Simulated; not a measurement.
```sh
dft run in.yaml --threads 2 --pin off --events-out ev --progress --plain --max-ram 4352MiB
```

```yaml
crystal:
  periodic: [false, false, false]
  atoms:
    - {symbol: Cl, position_ang: [-1.665022, 0.183658, 1.039288]}
    - {symbol: Si, position_ang: [0.229177, -0.654304, 0.411624]}
    - {symbol: Cl, position_ang: [0.101443, -0.515495, -1.640655]}
    - {symbol: H, position_ang: [0.761565, 1.088630, -3.298050]}
basis:
  gaussian: {orbitals: "def2-TZVPPD.json"}
total_charge: -1
correlation: {method: ccsd_t}
```

Describe the molecule in this file.

It has 4 atoms: 2 chlorine, 1 hydrogen and 1 silicon (Cl2HSi(-)). Judged by distances it falls into 2 fragments: SiCl2, H. The point group is C1. Coordination: 1 Si bent.

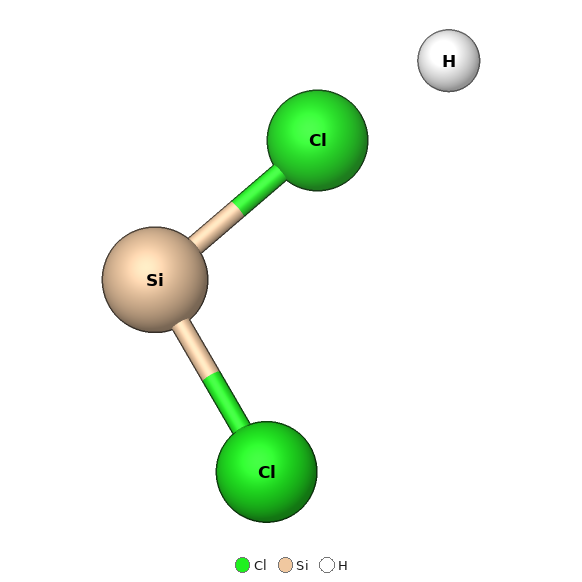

Time and hardware: the CCSD(T)/def2-TZVPPD run behind this (4 atoms in its input) took 40 s (wall time) on 2 threads of Arm Neoverse V1. The host was shared, so the time is rough. The program was a development build.
